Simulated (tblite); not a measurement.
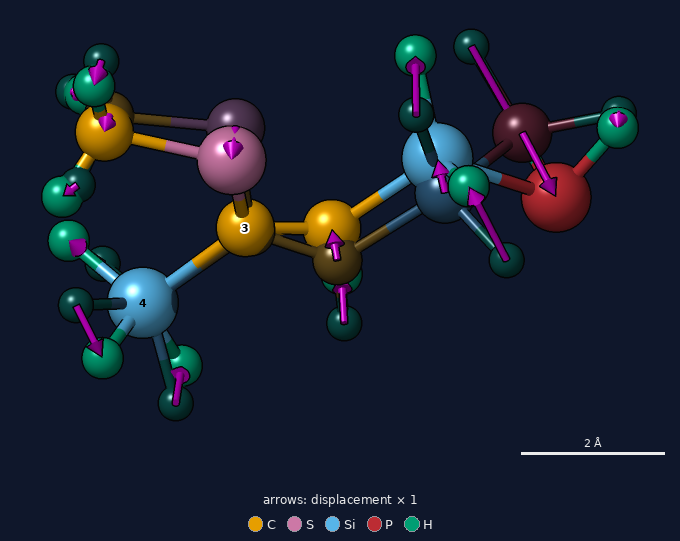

A relaxation of C$_{3}$H$_{11}$PSSi$_{2}$. The starting structure is drawn faded, the final one solid; purple arrows show the displacements, at their true length. The two geometries are superimposed by the best rigid fit.

Style: ball-and-stick. Shown at a tilt.

Computed with GFN2-xTB geometry optimisation, gas phase (tblite). 

**Which element moves most?**

Hydrogen: up to 1.57 Å, against 1.05 Å for phosphorus.

**What did the optimiser do to the structure, and how much energy did it gain?**

After 244 geometry steps the energy has fallen by 85.6 kJ/mol. An H atom moves most after the best rigid fit: 1.57 Å. Largest moves by element: H 1.57 Å, P 1.05 Å, S 0.65 Å, Si 0.50 Å, C 0.48 Å. Among the contacts that change: H–P 1.447 → 1.381 Å, C–Si 1.842 → 1.896 Å, C–H 1.132 → 1.086 Å, C–S 1.796 → 1.765 Å. Bond angles that change, for instance: H–P–H 112.6° → 92.4°, Si–P–H 106.7° → 94.7°, Si–P–H 106.0° → 95.5°. Among other motions, groups turn about C–Si by about 60°, C–S by about 30°. The run took 9.4 s on 1 thread of Intel(R) Xeon(R) Processor @ 2.50GHz (shared host).
